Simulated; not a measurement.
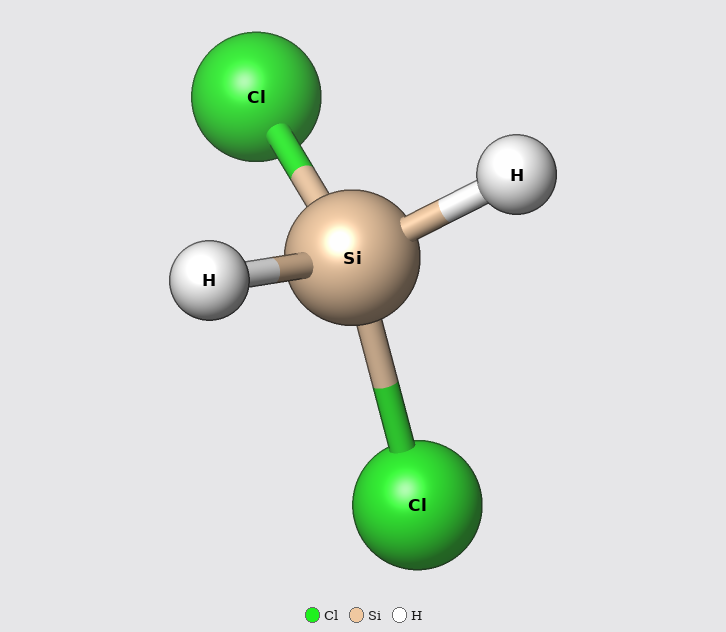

The picture shows a molecular structure as a ball-and-stick model.

Computed geometry: PBE0-D4/def2-TZVP optimisation.

Describe the molecule.

Formula Cl2H2Si. Its SMILES string is `Cl[SiH2]Cl`. Among its groups: Si–H bond. The point group is C2v. Coordination: 1 Si tetrahedral.

More results for the same structure follow; atom numbers are the same in all pictures, views and colours differ.

### Geometry

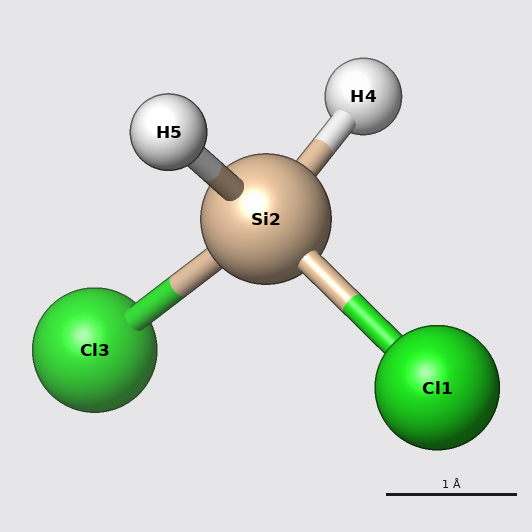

Numbered structure.

Give these bond angles: Cl1–Si2–Cl3, Cl1–Si2–H4, H4–Si2–H5.

```tsv
angle	degrees
Cl1–Si2–Cl3	110.1
Cl1–Si2–H4	108.5
H4–Si2–H5	112.7
```

### Vibrations

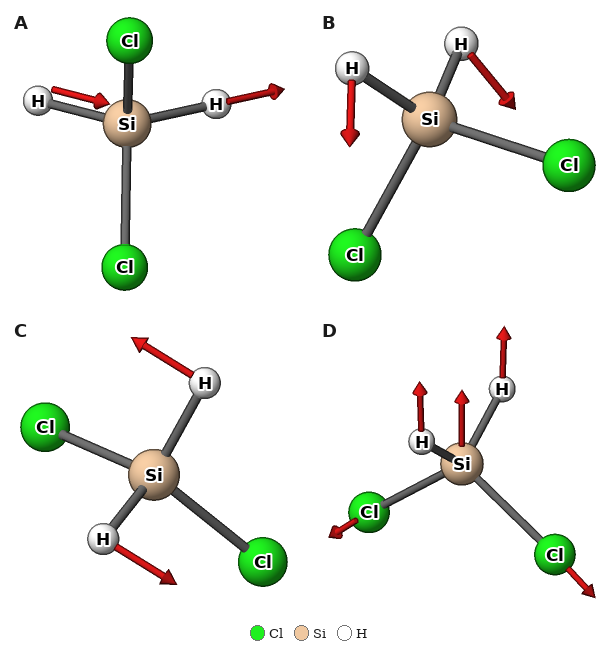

4 normal modes of one molecule or complex, as arrows. Harmonic vibrations computed with RKS PBE0-D4/def2-TZVP at a stationary point of the same level.

Question: Match the panels to the wavenumbers 529 cm⁻¹, 707 cm⁻¹, 950 cm⁻¹, 2283 cm⁻¹.

Answer: A: 2283 cm⁻¹, out-of-phase stretching of 2 Si–H bonds
B: 950 cm⁻¹, H–Si–H bending
C: 707 cm⁻¹, Cl–Si–H bending
D: 529 cm⁻¹, in-phase stretching of 2 Cl–Si bonds

### Levels of theory compared

Program: an electronic-structure code.

At this fixed geometry, give vertical IP (eV) at these levels: B2PLYP (frozen core)/def2-TZVPP; B3LYP-D4/def2-TZVPP; CCSD(T)/CBS (MP2 limit from def2-TZVPP and def2-QZVPP plus CCSD(T) − MP2); PBE-D4/def2-TZVPP; PBE0-D4/def2-TZVPP; r2SCAN-D4/def2-TZVPP; ωB97M-V/def2-TZVPP; ωB97X-V/def2-TZVPP.

```
                                                                    level  vertical IP (eV)
                                          B2PLYP (frozen core)/def2-TZVPP             11.42
                                                      B3LYP-D4/def2-TZVPP             11.24
CCSD(T)/CBS (MP2 limit from def2-TZVPP and def2-QZVPP plus CCSD(T) − MP2)             11.98
                                                        PBE-D4/def2-TZVPP             10.80
                                                       PBE0-D4/def2-TZVPP             11.29
                                                     r2SCAN-D4/def2-TZVPP             11.05
                                                       ωB97M-V/def2-TZVPP             11.59
                                                       ωB97X-V/def2-TZVPP             11.70
```

### Dipole moment

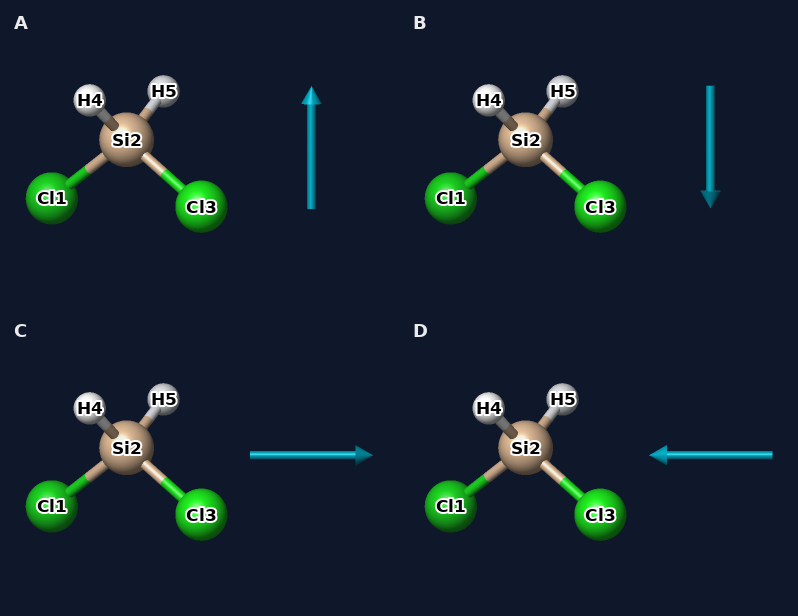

The same molecule four times, each with an arrow. Level of theory: RKS PBE0-D4/def2-TZVP.

Question: Which arrow points along the dipole moment, from the negative to the positive end?

Answer: A. The dipole moment is 1.15 D; it points from the side of Cl1, Cl3 to the side of H4, H5 (the outermost atoms at the two ends).

Timing: 16 of the runs behind this (inputs of 5 atoms) needed 1.8 to 45 s of wall time each (median 8.8 s), on 2 threads (processor not recorded). For example: PBE-D4/def2-TZVPP single point, 1.8 s; r2SCAN-D4/def2-TZVPP single point, 3.7 s; wB97M-V/def2-TZVPP single point, 7.5 s; B3LYP-D4/def2-TZVPP, 13 s; PBE0-D4/def2-TZVP vibrational analysis, 25 s; r2SCAN-D4/def2-TZVPP, 45 s. Each time covers all that its run computed. The program was a development build.
